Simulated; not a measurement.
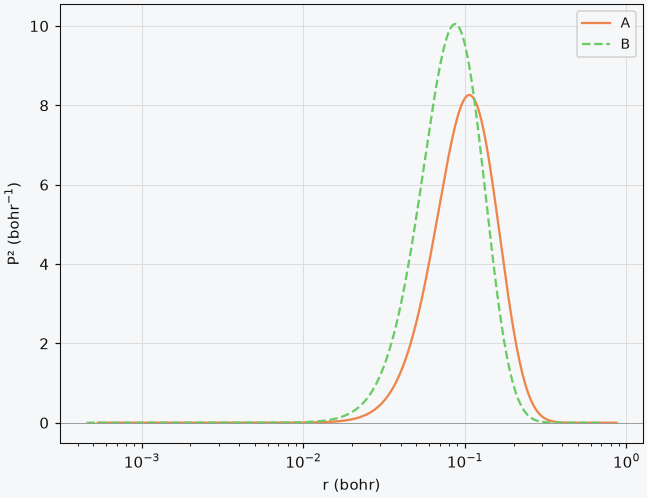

Two nuclei with the same 30 electrons, [Ar] 3d10 4s2, were computed: Ds⁸⁰⁺; Pu⁶⁴⁺. Theory: Dirac Kohn-Sham, PBEsol, spin-unpolarised, spherical densities, finite nucleus (computed with the in-house radial solver).

The plot shows P² of the 3d3/2 orbital in both runs (large components where relativistic).

> Assign A and B.

A is Pu⁶⁴⁺ (⟨r⟩ = 0.127 bohr, eigenvalue −7740 eV); B is Ds⁸⁰⁺ (⟨r⟩ = 0.104 bohr, eigenvalue −11.80 keV). The larger nuclear charge pulls the orbital in.

Of two timed runs behind this, the shorter needed 0.1 s of wall time and the longer 0.11 s, on one thread (processor not recorded).
